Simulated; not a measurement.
# Short-range order in 83GeO₂–8Al₂O₃–8SrO (mol %) glass

An 83GeO₂–8Al₂O₃–8SrO (mol %) glass at 3.90 g/cm³. 111 atoms were held at 4000 K as a melt, then quenched to 300 K at 10 K/ps, with the pair potential of Pedone and co-workers (2006). After that cell and atoms were relaxed with PBE, which took the density from 3.73 to 3.90 g/cm³. g(r) compares the number of pairs at each distance with that of a uniform spread of atoms; distances are smeared by 0.05 Å. Other pairs aren't drawn.

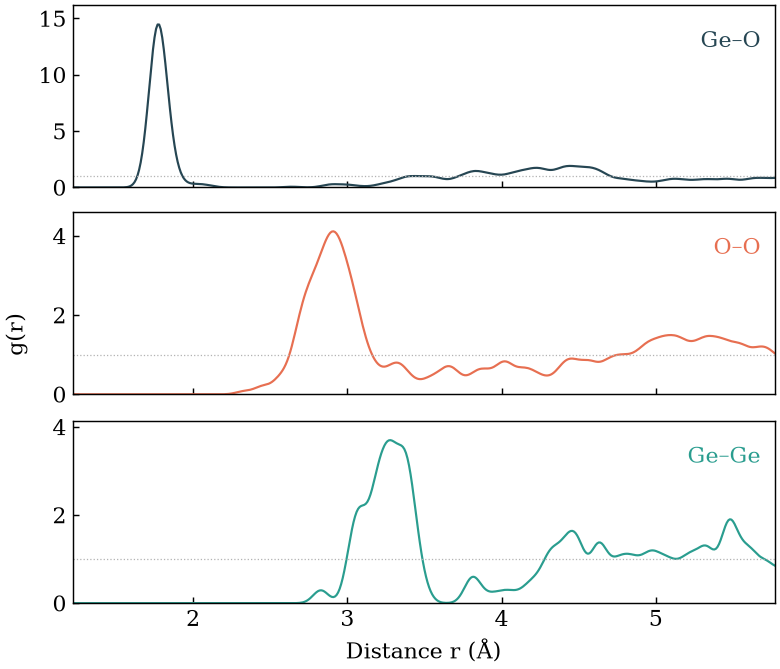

The Ge–O bonds average 1.79 Å, with a spread of 0.06 Å, and no Ge–O pair lies between 2.11 and 2.63 Å, so neighbours can be counted without a choice of cutoff: 4.13 for each Ge atom on average. The first O–O peak is at 2.90 Å, 1.62 times the bond length; in a regular tetrahedron the edge is 1.63 times the distance from the centre to a corner. Beyond 5.8 Å, half the width of the box, the cell's own copies would show.

Unless a measurement is named, the values are calculated.

Measured cost: 12 min on 4 threads of Arm Neoverse V2, shared host (cell relaxation, PBE, SrAl2Ge10O24, 111 atoms, k-mesh 1×1×1, cutoff 420 eV).
